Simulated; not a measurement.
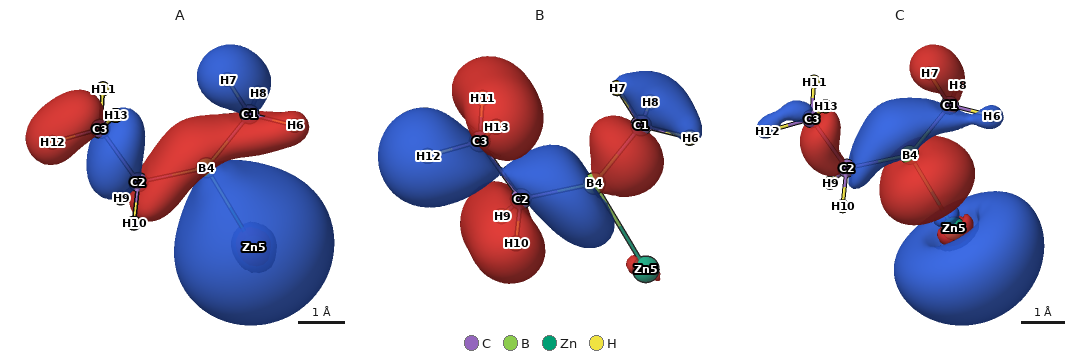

The picture shows: C3H8BZn (charge +1). Three frontier orbitals at ±0.08 Å⁻³ᐟ² (blue and red are the two phases), in no order.

Geometry: r2SCAN-D4/def2-SVP.

All numbers below come from isolated molecule in a Gaussian basis; Kohn-Sham density functional theory, functional PBE0.

```xyz
13

C     0.9177    1.1445   -2.2147
C     0.9320    1.5048    0.6245
C    -0.5971    1.3545    0.7367
B     1.4656    1.3909   -0.8098
Zn    3.6654    1.5584   -0.7962
H     1.3845    1.7231   -3.0262
H    -0.1759    1.2993   -2.2334
H     1.1016    0.0762   -2.4537
H     1.4584    0.7670    1.2646
H     1.2714    2.4787    1.0375
H    -0.9333    0.3733    0.3710
H    -0.9033    1.4439    1.7890
H    -1.1218    2.1349    0.1667
```

Question: Order the three orbitals by energy and name them.

Answer: B is the HOMO−1 (−13.79 eV). Its weight (Hirshfeld) is mainly on C3 (about 25 %), C2 (about 20 %), H12 (about 15 %), B4 (about 10 %) and C1 (about 5 %). A is the HOMO (−12.39 eV). It lies mainly on Zn5 (about 55 %), B4 (about 15 %), C2 (about 10 %), C1 (about 5 %) and C3 (about 5 %). C is the LUMO (−7.48 eV). Its weight (Hirshfeld) is mainly on Zn5 (about 60 %) and B4 (about 25 %).

Question: What is the HOMO–LUMO gap?

Answer: 4.91 eV between the orbital energies.

Cost: the run behind this (13 atoms in its input) took 8.7 s on 2 threads of Arm Neoverse V1. Command: `dft run input.yaml --threads 2 --pin off --max-ram 4350MiB --events-out events.jsonl --progress --plain --runs-dir runs`. The host was shared, so the time is rough. The program was a development build.
